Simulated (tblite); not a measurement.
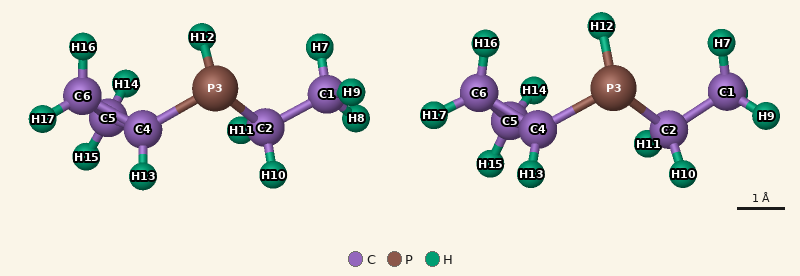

Two geometries of C5H11P, drawn at one scale. One is the start of a relaxation, the other its converged end. The picture is a ball-and-stick view, seen at a tilt.

These are results of tblite 0.8.0, GFN2-xTB geometry optimisation, gas phase, not measurements. 

**Which one is relaxed?**

The left one is the relaxed one. The atom that moves furthest after the best rigid fit is H8 (0.83 Å). Largest moves by element: H 0.83 Å, C 0.15 Å, P 0.11 Å. Near-neighbour distances that change, for instance: P3–H12 1.464 → 1.404 Å, C2–H10 1.130 → 1.094 Å, P3–C4 1.873 → 1.839 Å, C4–H13 1.117 → 1.086 Å. Bond angles that change, for instance: C2–P3–H12 110.3° → 95.1°, C4–P3–H12 104.3° → 94.9°, P3–C4–C5 112.4° → 121.7°. Groups turn about C1–C2 by about 50°. The energy falls by 91.7 kJ/mol in 85 geometry steps. Cost: 0.43 s on 1 thread of Intel(R) Xeon(R) Platinum 8488C, on a shared host.
